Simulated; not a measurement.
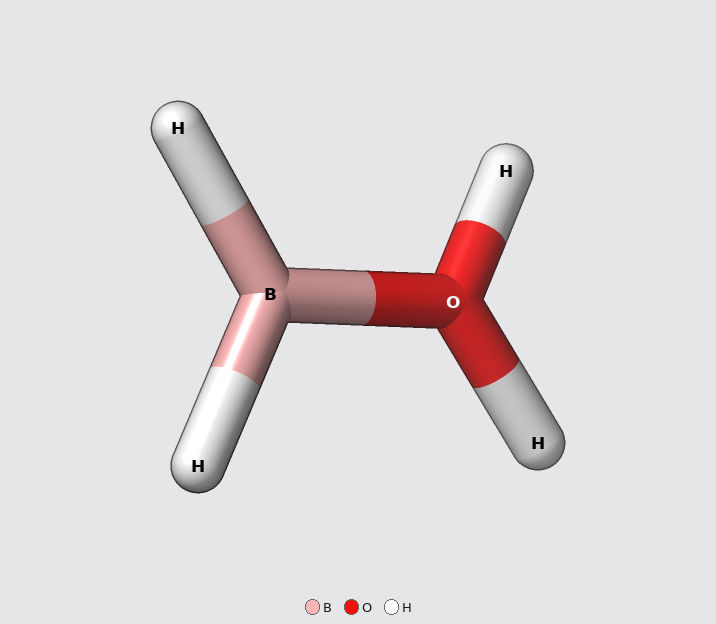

State: charge +1, singlet. Geometry: atoms displaced at random (about 0.05 Å) from a stationary point of GFN2-xTB. Method: RKS PBE0-D4/def2-TZVPP.

Computed properties:

The species is BH4O(+) (`B[OH2+]`).
- HOMO energy (Kohn–Sham orbital): −15.92 eV
- LUMO energy (Kohn–Sham orbital): −7.02 eV
- HOMO–LUMO gap: 8.90 eV

Run time: the PBE0-D4/def2-TZVPP run behind this (6 atoms in its input) took 0.6 s on 4 threads (processor not recorded). The program was a development build.
